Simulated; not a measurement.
```yaml
crystal:
  lattice:
    - [3.65304, 0.00000, 0.00000]
    - [-1.82652, 3.16362, 0.00000]
    - [0.00000, 0.00000, 24.53902]
  atoms:
    - { symbol: Cs, position: [0.00000, 0.00000, 0.22767] }
    - { symbol: Cs, position: [0.00000, 0.00000, 0.77233] }
    - { symbol: Ca, position: [0.33333, 0.66667, 0.93294] }
    - { symbol: Ca, position: [0.66667, 0.33333, 0.06706] }
    - { symbol: Y, position: [0.33333, 0.66667, 0.39256] }
    - { symbol: Y, position: [0.66667, 0.33333, 0.60744] }
    - { symbol: Y, position: [0.00000, 0.00000, 0.50000] }
    - { symbol: N, position: [0.33333, 0.66667, 0.55961] }
    - { symbol: N, position: [0.66667, 0.33333, 0.44039] }
```

Space group P-3m1; a generated structure, not necessarily the stable one; computed without spin polarisation.

These are results of DFT PBE, scalar-relativistic, plane waves, PAW, not measurements.

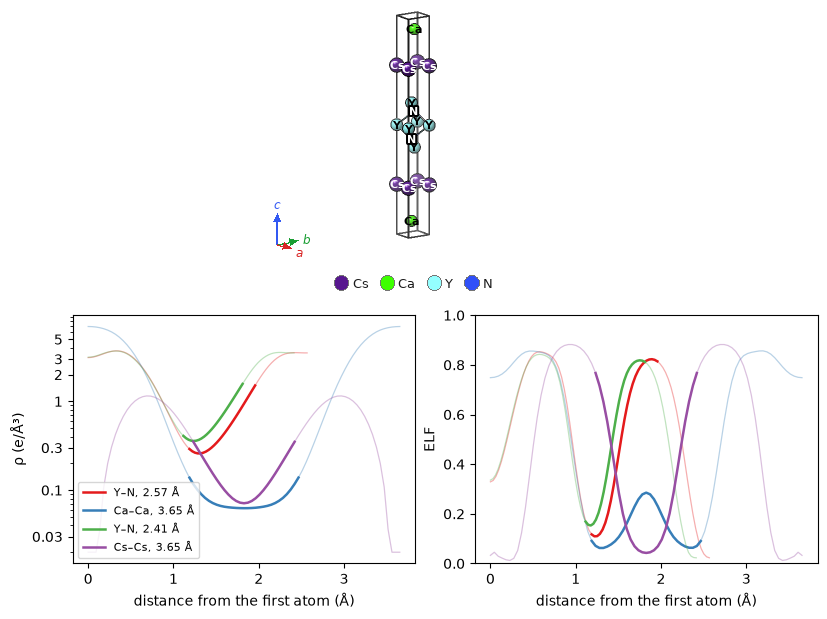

Cs₂Ca₂Y₃N₂. Valence charge density (pseudo) and electron localisation function along straight lines between neighbouring atoms. Thin, pale parts lie inside the atomic spheres. The structure is drawn too.

In a PAW calculation such maps are meaningful between the atoms, not at the nuclei.

What can be read from the curves?

Answer. Y–N (2.57 Å): the density is about 0.26 e/Å³ at the midpoint; the ELF peaks at about 0.80 in the valence shell of N, 0.7 Å from its nucleus, and is about 0.10 at the midpoint (no shared electron pair shows on this line).
Ca–Ca (3.65 Å): the density is about 0.06 e/Å³ at the midpoint; the ELF is about 0.30 at the midpoint: no localised pair shows between them.
Y–N (2.41 Å): ρ at the midpoint is about 0.36 e/Å³; the ELF peaks at about 0.80 in the valence shell of N, 0.7 Å from its nucleus, and drops to about 0.15 between the two atoms (no shared electron pair shows on this line).
Cs–Cs (3.65 Å): ρ is about 0.07 e/Å³ halfway; the ELF is about 0.05 at the midpoint; no shared electron pair shows on this line.

Run time: the PBE single point behind this (9 atoms in its input) needed 3.9 min of wall time on one thread of Intel Xeon at 2.7 GHz, with a peak memory of 1.5 GiB. Command: `dft run input.yaml --threads 1 --pin off --max-ram 2560MiB --backend cpu --events-out ev --progress --plain --runs-dir out`. The host was shared, so the time is rough. The program was a development build.
